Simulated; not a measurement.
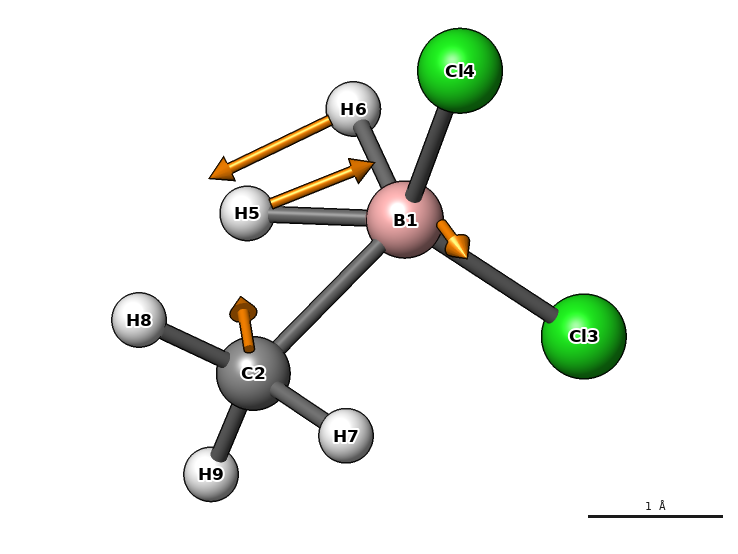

Arrows show the forces on the atoms, 0.8 Å of arrow for 1 eV/Å; forces under a tenth of the largest aren't drawn. Level of theory: PBE0-D4/def2-SVP.

**On which atom is the force largest, and how large is it?**

On H6: 1.28 eV/Å.

List the force components in the frame of the picture (x right, y up, z towards the viewer), in eV/Å.

```json
{"atom": "B1", "Fx": "0.25", "Fy": "−0.33", "Fz": "0.41"}
{"atom": "C2", "Fx": "−0.08", "Fy": "0.50", "Fz": "−0.49"}
{"atom": "Cl3", "Fx": "0.00", "Fy": "0.00", "Fz": "0.00"}
{"atom": "Cl4", "Fx": "0.00", "Fy": "0.00", "Fz": "0.00"}
{"atom": "H5", "Fx": "0.99", "Fy": "0.39", "Fz": "0.06"}
{"atom": "H6", "Fx": "−1.15", "Fy": "−0.56", "Fz": "0.02"}
{"atom": "H7", "Fx": "0.00", "Fy": "−0.01", "Fz": "0.01"}
{"atom": "H8", "Fx": "0.00", "Fy": "0.00", "Fz": "0.00"}
{"atom": "H9", "Fx": "0.00", "Fy": "0.00", "Fz": "0.00"}
```

Run time: the PBE0-D4/def2-SVP run behind this (9 atoms in its input) took 86 s (wall time) on 4 threads of Intel Xeon at 2.5 GHz. The command was `dft run in.yaml --threads 4 --pin off --events-out ev --progress --plain --max-ram 9574MiB`. The host was shared, so the time is rough. The program was a development build.
